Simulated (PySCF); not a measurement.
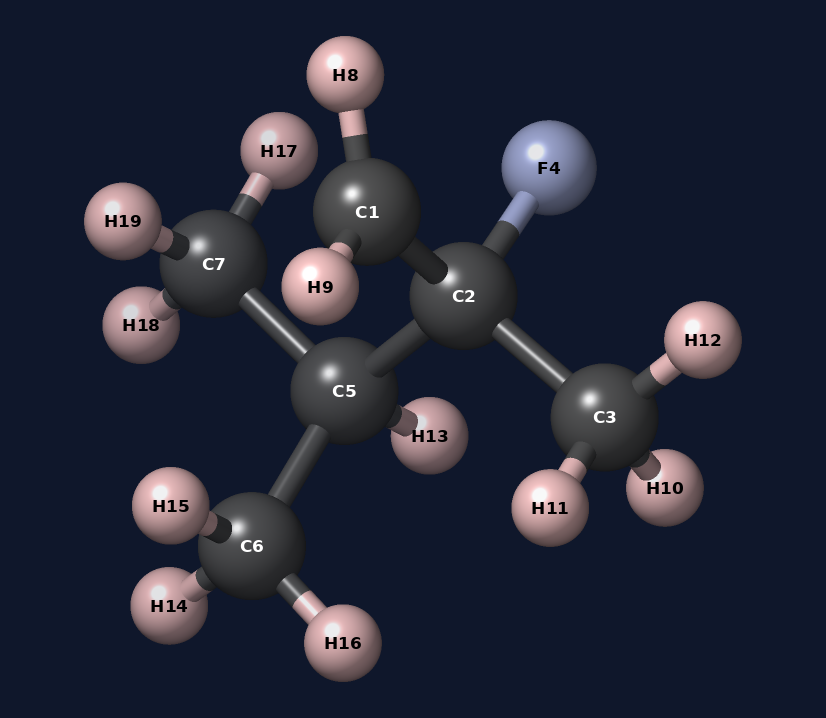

The species is neutral and a spin doublet. The geometry was computed by an optimisation with GFN2-xTB. No frequency run is at hand to confirm it as a minimum. Level of theory: UKS B3LYP, pcH-1 on C F H, non-relativistic (PySCF 2.14.0). Fermi-contact and spin-dipolar terms alone, no spin-orbit part.

Which nucleus has the largest dipolar (anisotropic) hyperfine coupling?

13C at C1: principal values −81.6, −81.0, 162.6 MHz.

List the isotropic and dipolar parts for the nuclei with the largest dipolar parts, one of each equivalent set.

```json
{"atom": "C1", "isotope": "13C", "a_iso (MHz)": "87.4", "dipolar part (MHz)": "−81.6, −81.0, 162.6"}
{"atom": "H9", "isotope": "1H", "a_iso (MHz)": "−63.2", "dipolar part (MHz)": "−39.6, −0.2, 39.7"}
{"atom": "H8", "isotope": "1H", "a_iso (MHz)": "−65.0", "dipolar part (MHz)": "−39.6, 0.0, 39.6"}
{"atom": "F4", "isotope": "19F", "a_iso (MHz)": "13.6", "dipolar part (MHz)": "−14.6, −11.4, 25.9"}
{"atom": "C5", "isotope": "13C", "a_iso (MHz)": "49.3", "dipolar part (MHz)": "−5.7, −5.2, 10.9"}
{"atom": "H19", "isotope": "1H", "a_iso (MHz)": "1.3", "dipolar part (MHz)": "−5.6, −3.1, 8.7"}
{"atom": "H12", "isotope": "1H", "a_iso (MHz)": "−1.7", "dipolar part (MHz)": "−5.0, −2.2, 7.3"}
{"atom": "C3", "isotope": "13C", "a_iso (MHz)": "44.7", "dipolar part (MHz)": "−3.6, −3.5, 7.1"}
```

The PySCF run behind this (19 atoms in its input) needed 86 s (wall time) on one thread of Arm Neoverse V2, with a peak memory of 0.97 GiB. The host was shared with other jobs, which can slow a run.
